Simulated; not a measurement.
# AlGaAs2: what a guessed cell relaxes into

The task: take a trial cell of AlGaAs2 to zero force and stress.

Method: DFT PBE, scalar-relativistic, plane waves, PAW.

### 1 The structure to begin with

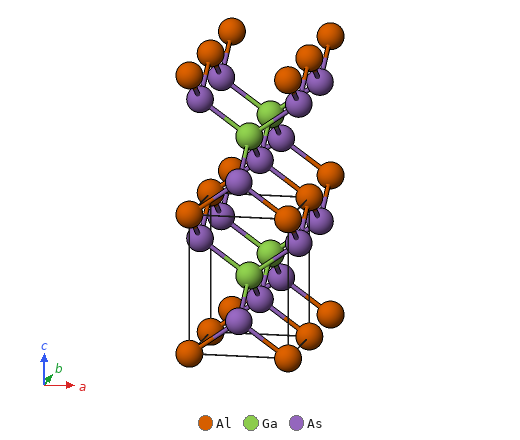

Start, viewed slightly off an axis; aluminium orange, gallium green, arsenic purple. 1×2×2 cells are drawn. Atoms on the faces are drawn again on the opposite ones.

Structure file:

```
Al Ga As
1.0
     3.86906    0.00000    0.00000
     0.00000    3.86906    0.00000
     0.00000    0.00000    5.47168
Al Ga As
1 1 2
Direct
  0.00000 0.00000 0.00000
  0.50000 0.50000 0.50000
  0.50000 0.00000 0.25000
  0.00000 0.50000 0.75000
```

The start is an ordering of an alloy on its end members' structure types: elements ordered on the sites of the AlAs type, Al/Ga on Al (P-4m2, No. 115).

### 2 The guess as it stands, on a coarse mesh

input.yaml

```yaml
crystal:
  lattice:
    - [3.86906434, 0.0, 0.0]
    - [0.0, 3.86906434, 0.0]
    - [0.0, 0.0, 5.47168327]
  atoms:
    - { symbol: Al, position: [0.0, 0.0, 0.0] }
    - { symbol: Ga, position: [0.5, 0.5, 0.5] }
    - { symbol: As, position: [0.5, 0.0, 0.25] }
    - { symbol: As, position: [0.0, 0.5, 0.75] }
basis:
  ecutwfc: 420
kpoints:
  mp_grid: { grid: [4, 4, 4] }
hamiltonian:
  xc: pbe
scf:
  occupations: { method: gaussian, width: 0.1 }
  lower_state_search: "off"
output:
  forces: true
  stress: true
  eigenvalues: true
```

Started as:

```bash
$ dft run input.yaml --threads 1 --pin off --max-ram 2560MiB --backend cpu --events-out ev --progress --plain --runs-dir out
```

Log, shortened:

```text
[...]
SCF converged after 7 iterations
Free energy (F): -14033.924413 eV
[...]
E sigma→0 (E₀):  -14033.924413 eV
Fermi energy:    9.200951 eV
[...]
--- Forces (eV/Å), atoms counted from 1 ---
  atom   1  Al     0.00000000     0.00000000     0.00000000
  atom   2  Ga     0.00000000     0.00000000     0.00000000
  atom   3  As    -0.00000000     0.00000000    -0.12985151
  atom   4  As     0.00000000     0.00000000     0.12985151
[...]
--- Stress (GPa, compression-positive) ---
       13.070836       0.000000      -0.000000
        0.000000      13.070836       0.000000
       -0.000000       0.000000      11.837891
  P = ⅓ Tr σ = 12.6599 GPa (126.599 kbar)
--- Band table (eV; the first three rows and the last of 18) ---
[...]
```

Run time: 3.5 s. Hardware: 1 thread of Intel Xeon at 2.70GHz, shared host; peak memory 0.35 GiB.

From the probe: pressure 12.7 GPa, largest force 0.13 eV/Å, gap on this mesh 1.24 eV. A guess like this is first relaxed loosely on the coarse mesh.

### 3 A loose first relaxation

Changes to input.yaml since step 2:

```diff
@@ -23 +23,6 @@
   eigenvalues: true
+relax:
+  adjacent_minimum: "off"
+  f_tol: 0.04
+  max_steps: 70
+  cell: { stress_tol: 0.4 }
```

Started as:

```bash
$ dft run input.yaml --threads 1 --pin off --max-ram 2560MiB --backend cpu --events-out ev --progress --plain --runs-dir out
```

Log:

```text
Warning: RAYON_NUM_THREADS=1 ignored (pool sized by the plan → 1); use --threads N
Engine: dft, x86_64-unknown-linux-gnu
Pseudopotentials: kind: paw
Pseudopotential: Al, paw, valence charge 3, recommended cutoff 420 eV (normal), Al.paw
Pseudopotential: Ga, paw, valence charge 13, recommended cutoff 420 eV (normal), Ga.paw
Pseudopotential: As, paw, valence charge 15, recommended cutoff 420 eV (normal), As.paw
Functional definition: PBE
  parameter kappa = 0.804
  parameter beta = 0.06672455060314922
  exchange = pbe_x(kappa = kappa, mu = beta*pi^2/3)
  correlation = pbe_c(beta = beta)
Crystal: 4 atoms, lattice volume = 81.909 Å³
Basis set: ecut = 420 eV, 1611 PW (Γ), exchange–correlation on 54×54×80 points (8 copies of the dense FFT grid, shifted against one another)
Bands: 28, of which v1, the nominal top of the filled ones, is band 23 counted from 1 (22 counted from 0)
Symmetry: 8 space group operations
Space group: P-4m2 (ITA 115), of the structure as read, at distance tolerance 4.3e-5 Å
k-points: 18 of 64 (time reversal used)
Non-local potential: Al, projectors of the file, l = 0: 2, l = 1: 2, l = 2: 1
Non-local potential: Ga, projectors of the file, l = 0: 2, l = 1: 2, l = 2: 3, l = 3: 1
Non-local potential: As, projectors of the file, l = 0: 2, l = 1: 2, l = 2: 3, l = 3: 1
PAW form: soft (Blöchl's): semilocal exchange-correlation on the pseudo side does not see the compensation charge
PAW one-centre angular grid: Al, 110 points (default); XC on 64 Gauss nodes
PAW one-centre angular grid: Ga, 590 points (default); XC on 64 Gauss nodes
PAW one-centre angular grid: As, 590 points (default); XC on 64 Gauss nodes
Initial density: superposition of atomic densities (neutral atoms: chi_scale 0, normalization atom), corrected by the library's trained network
Initial wavefunctions: pseudopotential atomic-orbital guess
Functional: x = pbe(κ = 0.804, μ = 0.2195149727645171), c = pbe(β = 0.06672455060314922)
SCF iter   1: F=—  HF=-14033.926243 eV  |F-HF|=—  |Δ(HF+E_count)|=         —  Δρ=1.30e-3  dr2=1.79e-3  ethr=1.77e-3  ⟨swp⟩=6.3  Hψ=2159  notcnv=0
preconditioner: auto → Resta (q_TF=auto, 2.478 Å⁻¹)  ε∞=3.6  [insulator: Δε(μ)=1.236 eV  Ē_g=13.079 eV  σ=0.100 eV  W_gap=1.00  n_scr=20 (ndim 8)  ℏωp=20.9 eV  f_vac=0.020  D(μ)=0.00/eV (n_scr^D=0)  ε∞_Penn≈3.6]
SCF iter   2: F=—  HF=-14033.924428 eV  |F-HF|=—  |Δ(HF+E_count)|=   1.82e-3  Δρ=7.60e-4  dr2=5.10e-4  ethr=3.90e-6  ⟨swp⟩=2.0  Hψ=783  notcnv=0
SCF iter   3: F=—  HF=-14033.924370 eV  |F-HF|=—  |Δ(HF+E_count)|=   5.74e-5  Δρ=3.38e-4  dr2=8.60e-5  ethr=1.11e-6  ⟨swp⟩=2.0  Hψ=720  notcnv=0
SCF iter   4: F=—  HF=-14033.924412 eV  |F-HF|=—  |Δ(HF+E_count)|=   4.17e-5  Δρ=1.22e-4  dr2=1.22e-5  ethr=1.87e-7  ⟨swp⟩=2.0  Hψ=715  notcnv=0
SCF iter   5: F=—  HF=-14033.924413 eV  |F-HF|=—  |Δ(HF+E_count)|=   8.53e-7  Δρ=2.43e-5  dr2=6.46e-7  ethr=2.66e-8  ⟨swp⟩=2.0  Hψ=900  notcnv=0
SCF iter   6: F=—  HF=-14033.924413 eV  |F-HF|=—  |Δ(HF+E_count)|=   4.86e-8  Δρ=1.18e-5  dr2=1.51e-7  ethr=2.17e-10  ⟨swp⟩=8.3  Hψ=2480  notcnv=0
SCF iter   7: F=-14033.924413 eV  HF=-14033.924413 eV  |F-HF|=2.15e-8  |Δ(HF+E_count)|=   2.14e-8  Δρ=4.27e-6  dr2=1.61e-8  ethr=2.17e-10  ⟨swp⟩=4.1  Hψ=1838  notcnv=0
SCF 1 converged in 7 iterations: F = -14033.924413 eV  dr2 = 1.61e-8
relax step   1: F+E_penalty+E_count = -14033.92441268 eV  Δ(F+E_penalty+E_count) = +0.000e0 eV  max|allowed force component| = 1.299e-1 eV/Å  Δτ_max = 0.0000 Å  P = +12.660 GPa  Ω = 81.909 Å³  (7 SCF iters, dr2 threshold 1.00e-7 eV, accepted)
Crystal: 4 atoms, lattice volume = 91.453 Å³
Basis set: ecut = 420 eV, 1819 PW (Γ), exchange–correlation on 54×54×80 points (8 copies of the dense FFT grid, shifted against one another)
Initial density: handed on by an earlier stage of this run
Initial wavefunctions: those handed on with the density
iter 1 solved again at ethr=6.69e-5 eV; its pass at ethr=3.10e-3 eV (dr2=3.08e-2 eV) is discarded
SCF iter   1: F=—  HF=-14034.343680 eV  |F-HF|=—  |Δ(HF+E_count)|=         —  Δρ=4.84e-3  dr2=3.08e-2  ethr=6.69e-5  ⟨swp⟩=1.6  Hψ=2977  notcnv=0
preconditioner: auto → Resta (q_TF=auto, 2.433 Å⁻¹)  ε∞=3.5  [insulator: Δε(μ)=1.029 eV  Ē_g=12.602 eV  σ=0.100 eV  W_gap=1.00  n_scr=20 (ndim 8)  ℏωp=19.8 eV  f_vac=0.065  D(μ)=0.00/eV (n_scr^D=0)  ε∞_Penn≈3.5]
SCF iter   2: F=—  HF=-14034.340620 eV  |F-HF|=—  |Δ(HF+E_count)|=   3.06e-3  Δρ=2.99e-3  dr2=1.17e-2  ethr=6.69e-5  ⟨swp⟩=1.2  Hψ=507  notcnv=0
SCF iter   3: F=—  HF=-14034.341922 eV  |F-HF|=—  |Δ(HF+E_count)|=   1.30e-3  Δρ=6.05e-4  dr2=5.04e-4  ethr=2.55e-5  ⟨swp⟩=2.5  Hψ=748  notcnv=0
SCF iter   4: F=—  HF=-14034.342075 eV  |F-HF|=—  |Δ(HF+E_count)|=   1.53e-4  Δρ=3.38e-4  dr2=1.15e-4  ethr=1.09e-6  ⟨swp⟩=2.0  Hψ=918  notcnv=0
SCF iter   5: F=—  HF=-14034.342276 eV  |F-HF|=—  |Δ(HF+E_count)|=   2.01e-4  Δρ=9.21e-5  dr2=1.13e-5  ethr=2.49e-7  ⟨swp⟩=3.0  Hψ=828  notcnv=0
SCF iter   6: F=-14034.342302 eV  HF=-14034.342302 eV  |F-HF|=5.97e-7  |Δ(HF+E_count)|=   2.57e-5  Δρ=2.13e-5  dr2=3.87e-7  ethr=8.70e-10  ⟨swp⟩=6.1  Hψ=2855  notcnv=0
SCF 2 converged in 6 iterations: F = -14034.342302 eV  dr2 = 3.87e-7
relax step   2: F+E_penalty+E_count = -14034.34230248 eV  Δ(F+E_penalty+E_count) = -4.179e-1 eV  max|allowed force component| = 3.102e-2 eV/Å  Δτ_max = 0.0079 Å  P = +2.224 GPa  Ω = 91.453 Å³  energy of the carried Pulay correction = -2.160e-3 eV  (6 SCF iters, dr2 threshold 4.00e-7 eV, accepted)
Crystal: 4 atoms, lattice volume = 93.792 Å³
Basis set: ecut = 420 eV, 1859 PW (Γ), exchange–correlation on 54×54×80 points (8 copies of the dense FFT grid, shifted against one another)
iter 1 solved again at ethr=3.02e-6 eV; its pass at ethr=3.10e-3 eV (dr2=1.39e-3 eV) is discarded
SCF iter   1: F=—  HF=-14034.361128 eV  |F-HF|=—  |Δ(HF+E_count)|=         —  Δρ=1.02e-3  dr2=1.38e-3  ethr=3.02e-6  ⟨swp⟩=2.4  Hψ=2992  notcnv=0
preconditioner: auto → Resta (q_TF=auto, 2.423 Å⁻¹)  ε∞=3.4  [insulator: Δε(μ)=0.888 eV  Ē_g=12.499 eV  σ=0.100 eV  W_gap=1.00  n_scr=20 (ndim 8)  ℏωp=19.6 eV  f_vac=0.045  D(μ)=0.00/eV (n_scr^D=0)  ε∞_Penn≈3.4]
SCF iter   2: F=—  HF=-14034.360974 eV  |F-HF|=—  |Δ(HF+E_count)|=   1.54e-4  Δρ=6.20e-4  dr2=5.24e-4  ethr=3.01e-6  ⟨swp⟩=1.1  Hψ=527  notcnv=0
SCF iter   3: F=—  HF=-14034.361021 eV  |F-HF|=—  |Δ(HF+E_count)|=   4.67e-5  Δρ=1.38e-4  dr2=2.69e-5  ethr=1.14e-6  ⟨swp⟩=2.3  Hψ=899  notcnv=0
SCF iter   4: F=—  HF=-14034.361007 eV  |F-HF|=—  |Δ(HF+E_count)|=   1.34e-5  Δρ=7.85e-5  dr2=5.53e-6  ethr=5.84e-8  ⟨swp⟩=2.0  Hψ=918  notcnv=0
SCF iter   5: F=—  HF=-14034.361017 eV  |F-HF|=—  |Δ(HF+E_count)|=   9.79e-6  Δρ=2.85e-5  dr2=8.10e-7  ethr=1.20e-8  ⟨swp⟩=2.0  Hψ=738  notcnv=0
SCF iter   6: F=-14034.361018 eV  HF=-14034.361018 eV  |F-HF|=3.55e-8  |Δ(HF+E_count)|=   8.16e-7  Δρ=1.28e-5  dr2=1.58e-7  ethr=8.70e-10  ⟨swp⟩=7.1  Hψ=2609  notcnv=0
SCF 3 converged in 6 iterations: F = -14034.361018 eV  dr2 = 1.58e-7
relax step   3: F+E_penalty+E_count = -14034.36101796 eV  Δ(F+E_penalty+E_count) = -1.872e-2 eV  max|allowed force component| = 3.186e-3 eV/Å  Δτ_max = 0.0025 Å  P = +0.435 GPa  Ω = 93.792 Å³  energy of the carried Pulay correction = -2.654e-3 eV  (6 SCF iters, dr2 threshold 4.00e-7 eV, accepted)
Crystal: 4 atoms, lattice volume = 94.379 Å³
iter 1 solved again at ethr=2.38e-7 eV; its pass at ethr=3.10e-3 eV (dr2=1.10e-4 eV) is discarded
SCF iter   1: F=—  HF=-14034.361754 eV  |F-HF|=—  |Δ(HF+E_count)|=         —  Δρ=2.52e-4  dr2=8.77e-5  ethr=2.38e-7  ⟨swp⟩=3.4  Hψ=2951  notcnv=0
preconditioner: auto → Resta (q_TF=auto, 2.420 Å⁻¹)  ε∞=3.4  [insulator: Δε(μ)=0.847 eV  Ē_g=12.477 eV  σ=0.100 eV  W_gap=1.00  n_scr=20 (ndim 8)  ℏωp=19.5 eV  f_vac=0.042  D(μ)=0.00/eV (n_scr^D=0)  ε∞_Penn≈3.4]
SCF iter   2: F=—  HF=-14034.361733 eV  |F-HF|=—  |Δ(HF+E_count)|=   2.13e-5  Δρ=1.53e-4  dr2=3.30e-5  ethr=1.91e-7  ⟨swp⟩=1.1  Hψ=506  notcnv=0
SCF iter   3: F=—  HF=-14034.361736 eV  |F-HF|=—  |Δ(HF+E_count)|=   3.12e-6  Δρ=3.27e-5  dr2=1.52e-6  ethr=7.18e-8  ⟨swp⟩=2.3  Hψ=869  notcnv=0
SCF iter   4: F=-14034.361736 eV  HF=-14034.361736 eV  |F-HF|=5.32e-7  |Δ(HF+E_count)|=   1.40e-8  Δρ=1.86e-5  dr2=3.72e-7  ethr=8.70e-10  ⟨swp⟩=7.1  Hψ=2775  notcnv=0
SCF 4 converged in 4 iterations: F = -14034.361736 eV  dr2 = 3.72e-7
relax step   4: F+E_penalty+E_count = -14034.36173624 eV  Δ(F+E_penalty+E_count) = -7.183e-4 eV  max|allowed force component| = 1.626e-3 eV/Å  Δτ_max = 0.0003 Å  P = +0.020 GPa  Ω = 94.379 Å³  energy of the carried Pulay correction = -2.776e-3 eV  (4 SCF iters, dr2 threshold 4.00e-7 eV, accepted)
Basis set: ecut = 420 eV, 1859 PW (Γ), exchange–correlation on 60×60×80 points (8 copies of the dense FFT grid, shifted against one another)
Initial wavefunctions: pseudopotential atomic-orbital guess (no wavefunctions were taken with the density)
iter 1 solved again at ethr=2.00e-7 eV; its pass at ethr=3.10e-3 eV (dr2=9.18e-5 eV) is discarded
SCF iter   1: F=—  HF=-14034.355891 eV  |F-HF|=—  |Δ(HF+E_count)|=         —  Δρ=8.18e-4  dr2=1.94e-5  ethr=2.00e-7  ⟨swp⟩=2.7  Hψ=3252  notcnv=0
preconditioner: auto → Resta (q_TF=auto, 2.420 Å⁻¹)  ε∞=3.4  [insulator: Δε(μ)=0.849 eV  Ē_g=12.480 eV  σ=0.100 eV  W_gap=1.00  n_scr=20 (ndim 8)  ℏωp=19.5 eV  f_vac=0.042  D(μ)=0.00/eV (n_scr^D=0)  ε∞_Penn≈3.4]
SCF iter   2: F=—  HF=-14034.363528 eV  |F-HF|=—  |Δ(HF+E_count)|=   7.64e-3  Δρ=4.15e-4  dr2=4.89e-6  ethr=4.21e-8  ⟨swp⟩=2.1  Hψ=661  notcnv=0
SCF iter   3: F=—  HF=-14034.366048 eV  |F-HF|=—  |Δ(HF+E_count)|=   2.52e-3  Δρ=6.58e-5  dr2=3.87e-7  ethr=1.06e-8  ⟨swp⟩=2.0  Hψ=736  notcnv=0
SCF iter   4: F=—  HF=-14034.366107 eV  |F-HF|=—  |Δ(HF+E_count)|=   5.97e-5  Δρ=1.25e-5  dr2=1.08e-7  ethr=8.41e-10  ⟨swp⟩=2.0  Hψ=738  notcnv=0
SCF iter   5: F=—  HF=-14034.366108 eV  |F-HF|=—  |Δ(HF+E_count)|=   3.79e-7  Δρ=4.13e-6  dr2=2.81e-8  ethr=2.35e-10  ⟨swp⟩=2.0  Hψ=706  notcnv=0
SCF iter   6: F=—  HF=-14034.366108 eV  |F-HF|=—  |Δ(HF+E_count)|=   4.44e-8  Δρ=1.36e-6  dr2=3.56e-9  ethr=6.10e-11  ⟨swp⟩=2.0  Hψ=738  notcnv=0
SCF iter   7: F=-14034.366108 eV  HF=-14034.366108 eV  |F-HF|=8.37e-11  |Δ(HF+E_count)|=   5.19e-9  Δρ=2.52e-7  dr2=9.50e-11  ethr=5.57e-12  ⟨swp⟩=4.2  Hψ=1583  notcnv=0
SCF 5 converged in 7 iterations: F = -14034.366108 eV  dr2 = 9.50e-11
relax step   5: F+E_penalty+E_count = -14034.36610792 eV  Δ(F+E_penalty+E_count) = -4.372e-3 eV  max|allowed force component| = 1.556e-3 eV/Å  Δτ_max = 0.0000 Å  P = +0.075 GPa  Ω = 94.379 Å³  stress off target by 8.00e-2 GPa  SCF on the basis re-selected at this cell (its energy is not comparable with the rows above)  (7 SCF iters)
basis re-selected at this cell: Δ(F+E_penalty+E_count) = -4.372e-3 eV, ΔP = +0.054 GPa vs the last step (what re-selecting the basis moved, of the pressure what is left beyond the Pulay correction that the steps carried, after the strain that the cell walked since its last selection, with what the two solves' SCF thresholds leave and, on support functions, any second-order correction that the steps lacked; it is no measure of the basis error at this ecutwfc). The dense FFT grid was sized anew with the basis: this SCF ran on 30×30×40 points, the steps before it on 27×27×40, so part of this shift can come from that change (see relax.cell in the input reference). This SCF's stress stands 8.00e-2 GPa from its target on what of the cell is left free (relax.cell.stress_tol is 4.00e-1 GPa) and its largest allowed force component is 1.56e-3 eV/Å (relax.f_tol is 4.00e-2 eV/Å): within both
SCF converged after 7 iterations
Free energy (F): -14034.366108 eV
Harris-Foulkes:  -14034.366108 eV  (|F-HF|=8.37e-11)
Internal energy: -14034.366108 eV  (E = F + TS)
E sigma→0 (E₀):  -14034.366108 eV
Fermi energy:    7.206877 eV
--- Per-component energies (eV) ---
  E_band       = -604.906795
  E_kinetic    = 344.227381
  E_local      = -6392.451856  (includes V_loc(G=0)·N_el)
  E_nonlocal   = -905.447210
  E_hartree    = 3273.178851
  E_xc         = -266.375277
  E_vxc        = -244.362971  (∫ρ·V_xc dr)
  E_paw        = -6128.011547  (= ΣΔE_a)
  E_vpaw       = 46.770078  (= ΣTr[D̂ρ^β])
  E_aug_tail   = -0.000097  (compensation charges beyond the density's cutoff)
  E_ewald      = -3959.486353
  E_smearing   = -0.000000  (= −TS)
  E_closure    = 0.000000  (closes the sum)
  Σ components = -14034.366108   (vs F -14034.366108, Δ=0.00e0)
--- Forces (eV/Å), atoms counted from 1 ---
  atom   1  Al     0.00000000     0.00000000    -0.00000000
  atom   2  Ga     0.00000000     0.00000000    -0.00000000
  atom   3  As     0.00000000     0.00000000    -0.00155611
  atom   4  As     0.00000000    -0.00000000     0.00155611
  max |Σ_I F_I| component: 7.81e-17 eV/Å
--- Stress (GPa, compression-positive) ---
        0.079976       0.000000      -0.000000
        0.000000       0.079976       0.000000
       -0.000000       0.000000       0.064119
  P = ⅓ Tr σ = 0.0747 GPa (0.747 kbar)
--- Band table (eV; the first three rows and the last of 18) ---
  k-point 0: bands = ["-27.9411", "-27.9411", "-27.9386", "-27.9384", "-27.9172", "-27.9172", "-27.9154", "-27.9146", "-27.9100", "-27.9100", "-7.8054", "-7.7459", "-7.7459", "-7.7131", "-7.6868", "-5.2537", "-3.1400", "0.8756", "4.4065", "4.4065", "6.7548", "6.7548", "6.7822", "7.6298", "8.3137", "8.8086", "10.7310", "10.7621"]
  k-point 1: bands = ["-27.9411", "-27.9411", "-27.9386", "-27.9384", "-27.9172", "-27.9172", "-27.9153", "-27.9147", "-27.9100", "-27.9100", "-7.8072", "-7.7461", "-7.7461", "-7.7126", "-7.6868", "-5.0432", "-3.6093", "1.5874", "4.6358", "4.6358", "5.1504", "6.2082", "6.2082", "8.2766", "9.1687", "9.5649", "10.0964", "11.5928"]
  k-point 2: bands = ["-27.9411", "-27.9411", "-27.9385", "-27.9385", "-27.9172", "-27.9172", "-27.9150", "-27.9150", "-27.9100", "-27.9100", "-7.8090", "-7.7463", "-7.7463", "-7.7121", "-7.6868", "-4.5558", "-4.3083", "2.7913", "3.6426", "5.2038", "5.2038", "5.3885", "5.3885", "8.7453", "9.1951", "10.2069", "10.2458", "13.1047"]
  k-point 17: bands = ["-27.9416", "-27.9413", "-27.9373", "-27.9373", "-27.9178", "-27.9173", "-27.9155", "-27.9155", "-27.9088", "-27.9088", "-7.7937", "-7.7937", "-7.7189", "-7.7042", "-7.6995", "-3.1499", "-3.1499", "0.5559", "1.5419", "3.5319", "3.6803", "3.8674", "3.8674", "11.3528", "11.3528", "11.4867", "12.1741", "12.3746"]
--- Relaxed structure (4 steps of the walk, 4 accepted, 1 SCFs on fresh bases) ---
  F+E_penalty+E_count = -14034.36610792 eV   max|allowed force component| = 1.556e-3 eV/Å   (the final SCF, on the basis selected at the relaxed cell)
  cell:  # Å, volume = 94.3787 Å³
    - [4.079102463284203, 1.3726468143877332e-33, 1.3619230111503289e-33]
    - [1.3726468143877332e-33, 4.079102463284203, 0.0]
    - [1.9260499956274383e-33, 0.0, 5.672108605755531]
  atoms:
    - { symbol: Al, position: [2.4796472352463336e-34, -3.935468763022215e-88, -2.4768478889072843e-21] }
    - { symbol: Ga, position: [0.5, 0.5, 0.49999999999999994] }
    - { symbol: As, position: [0.5, 3.941060641320885e-68, 0.2480367223653179] }
    - { symbol: As, position: [-2.2118006117174657e-35, 0.5, 0.7519632776346821] }
```

Run time: 21 s. Hardware: 1 thread of Intel Xeon at 2.70GHz, shared host; peak memory 0.39 GiB.

The steps of the relaxation:

```
step  energy from step 1 (eV/cell)  largest force component (eV/Å)  pressure (GPa)  volume (Å³)
   1                        0.0000                          0.1299           12.66        81.91
   2                       -0.4179                          0.0310            2.22        91.45
   3                       -0.4366                          0.0032            0.44        93.79
   4                       -0.4373                          0.0016            0.02        94.38
   5                       -0.4417                          0.0016            0.07        94.38
```

Step 1 is the start. Step 5 repeats the geometry before it on a plane-wave basis chosen anew for that cell, so its energy need not be comparable with the rows above.

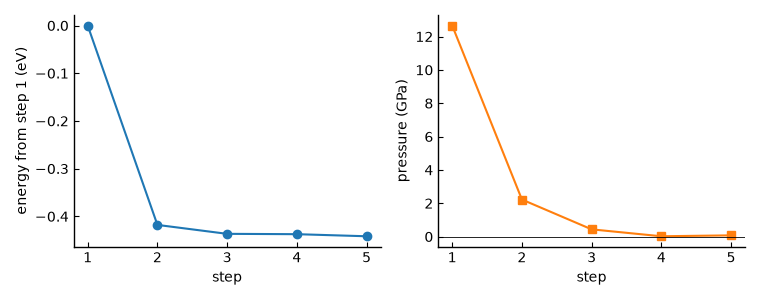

Energy and pressure along the relaxation.

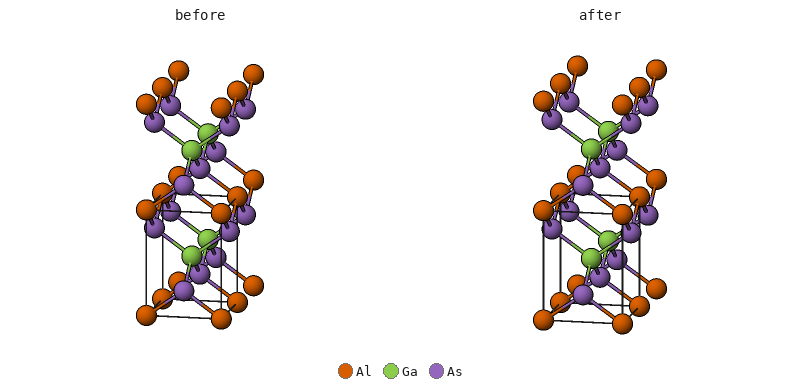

The structure before (left) and after (right) the relaxation, drawn at the same scale.

|  | before | after | change |
| --- | --- | --- | --- |
| a (Å) | 3.869 | 4.079 | +5.4 % |
| b (Å) | 3.869 | 4.079 | +5.4 % |
| c (Å) | 5.472 | 5.672 | +3.7 % |
| volume (Å³/atom) | 20.48 | 23.59 | +15.2 % |
| shortest distance (Å) | 2.369 | 2.478 | +4.6 % |
| space group (0.01 Å) | P-4m2 | P-4m2 | same |

The run keeps the 8 symmetry operations of the start, so it could not have lowered the symmetry.

(Part 1 of 2 ends here.)
